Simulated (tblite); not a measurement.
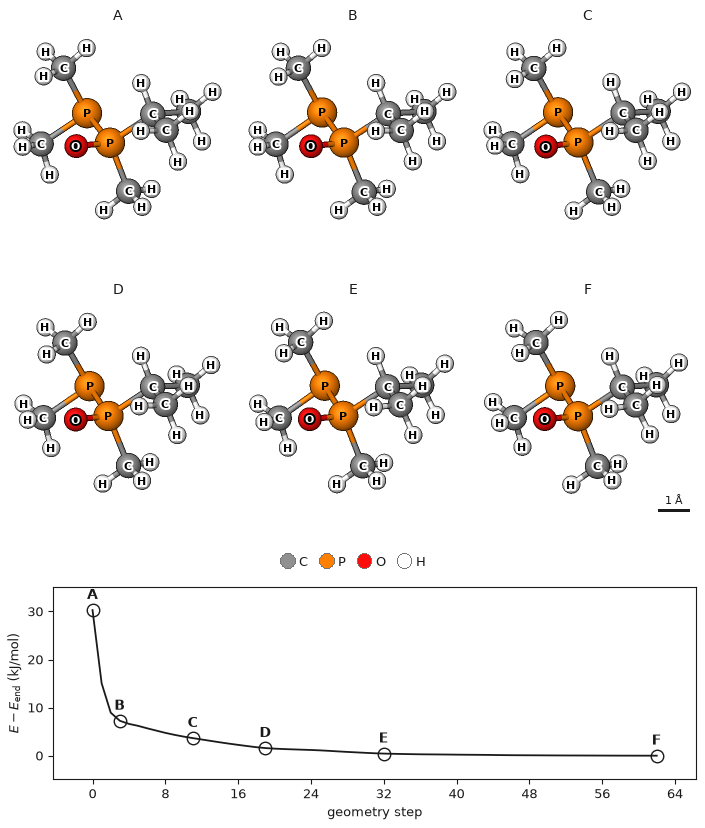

Frames of a relaxation of C6H16OP2, marked on the history of the run. Style: ball-and-stick. Shown from a free direction.

These are results of GFN2-xTB geometry optimisation, gas phase in tblite, not measurements. 

### Describe the path.

Over 62 geometry steps the energy falls by 30.3 kJ/mol. The atom that moves furthest after the best rigid fit is an H atom (0.25 Å). By element the largest moves are H 0.25 Å, P 0.14 Å, C 0.10 Å, O 0.07 Å. Some distances before and after: P–P 2.145 → 2.225 Å, C–P 1.771 → 1.838 Å, C–P 1.817 → 1.858 Å, O–P 1.509 → 1.476 Å. Among the angles between lasting bonds that change: P–P–C 99.5° → 93.2°, P–P–C 99.8° → 93.6°, O–P–P 109.2° → 113.6°. From step 0 to 3: a P atom moves most (0.06 Å), energy −23.0 kJ/mol. From step 3 to 11: H atoms move most (0.10 Å), energy −3.60 kJ/mol. From step 11 to 19: an H atom moves most (0.09 Å), energy −2.08 kJ/mol. From step 19 to 32: H atoms move most (0.09 Å), energy −1.15 kJ/mol. From step 32 to 62: an H atom moves most (0.08 Å), energy −0.43 kJ/mol.

| step | E − E(0), kJ/mol |
| --- | --- |
| 0 | 0.00 |
| 1 | -15.23 |
| 2 | -21.35 |
| 3 | -23.04 |
| 4 | -23.69 |
| 5 | -24.09 |
| 6 | -24.60 |
| 7 | -25.08 |
| 8 | -25.55 |
| 9 | -25.96 |
| 10 | -26.33 |
| 13 | -27.23 |
| 15 | -27.80 |
| 18 | -28.54 |
| 21 | -28.92 |
| 24 | -29.12 |
| 26 | -29.30 |
| 29 | -29.62 |
| 32 | -29.87 |
| 35 | -29.98 |
| 37 | -30.03 |
| 40 | -30.09 |
| 43 | -30.14 |
| 46 | -30.20 |
| 48 | -30.22 |
| 51 | -30.25 |
| 54 | -30.27 |
| 57 | -30.29 |
| 59 | -30.29 |
| 62 | -30.30 |
